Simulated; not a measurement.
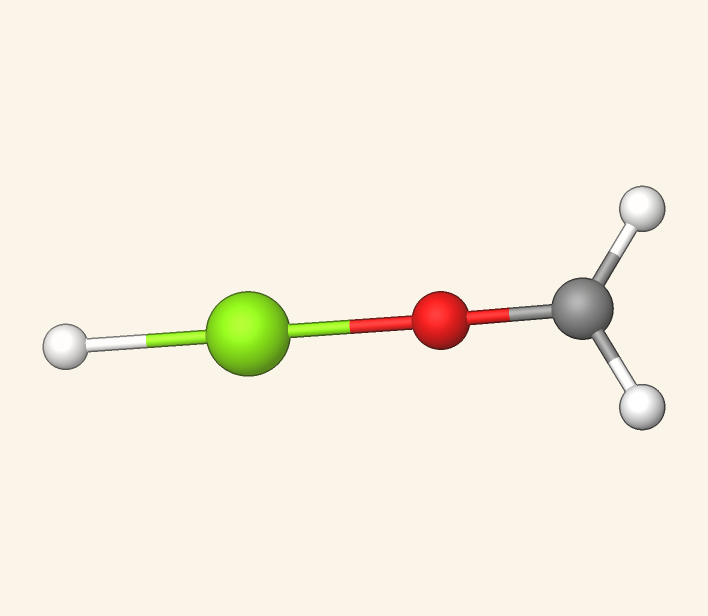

Colours: carbon grey, oxygen red, magnesium green, hydrogen white.

The species is neutral and a spin doublet.

What does the picture show?

The molecule is CH₃MgO. It is an open-shell species. Coordination: 1 C trigonal planar; 1 O linear; 1 Mg linear.

The parts below concern this one geometry. Atoms keep their numbers from picture to picture. The geometry was computed by an optimisation with PBE0-D4/def2-TZVP. No frequency run is at hand to confirm it as a minimum.

**Electronic properties**

No frequency run is at hand to confirm it as a minimum. Properties computed with UKS B3LYP-D4/def2-TZVPP.

Question: What is the ⟨S²⟩ of the determinant?

Answer: 0.754.

**Charges**

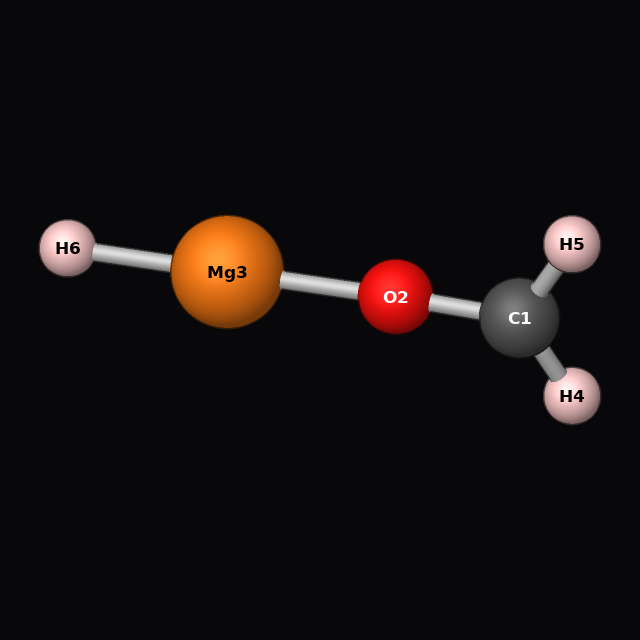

The questions are on Mulliken charges. No frequency run is at hand to confirm it as a minimum. Level of theory: UKS PBE0-D4/def2-TZVP.

Give the Mulliken charges atom by atom.

```json
{"atom": "C1", "value (e)": "−0.19"}
{"atom": "O2", "value (e)": "−0.56"}
{"atom": "Mg3", "value (e)": "0.68"}
{"atom": "H4", "value (e)": "0.10"}
{"atom": "H5", "value (e)": "0.10"}
{"atom": "H6", "value (e)": "−0.13"}
```

**Dipole moment**

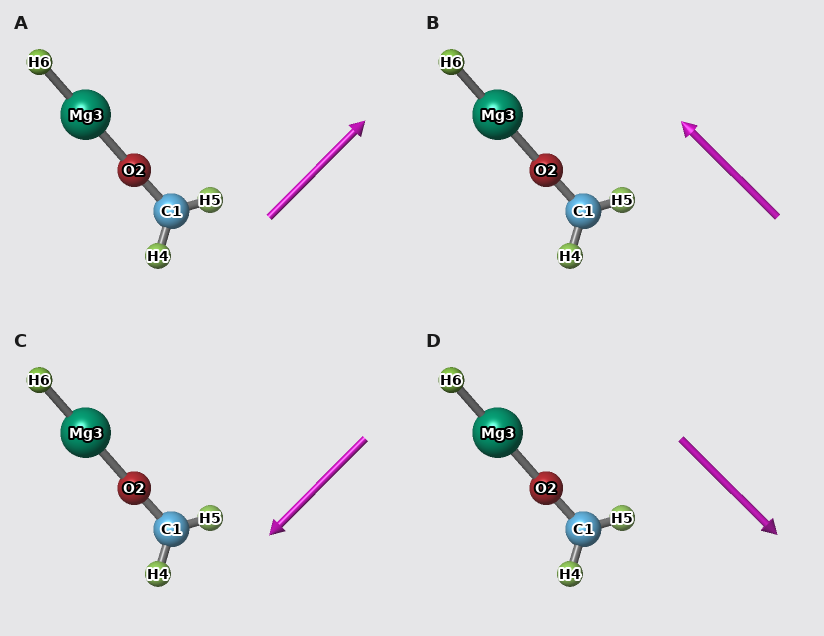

The same molecule four times, each with an arrow. No frequency run is at hand to confirm it as a minimum. Properties computed with UKS PBE0-D4/def2-TZVP.

Question: Which arrow points along the dipole moment, from the negative to the positive end?

Answer: B. The dipole moment is 0.85 D; it points from the side of H4, H5 to the side of H6 (the outermost atoms at the two ends).

Mulliken values depend strongly on the basis set and can even reverse the polarity of a bond.

Wall time of the runs with 6 atoms in the input: B3LYP-D4/def2-TZVPP, 2.5 s; PBE0-D4/def2-TZVP, 21 s. They ran on 2 threads of Arm Neoverse V1. Launch command: `dft run in.yaml --threads 2 --pin off --events-out ev --progress --plain --max-ram 4352MiB`. Each time covers all that its run computed. The hosts were shared, and the program was a development build.
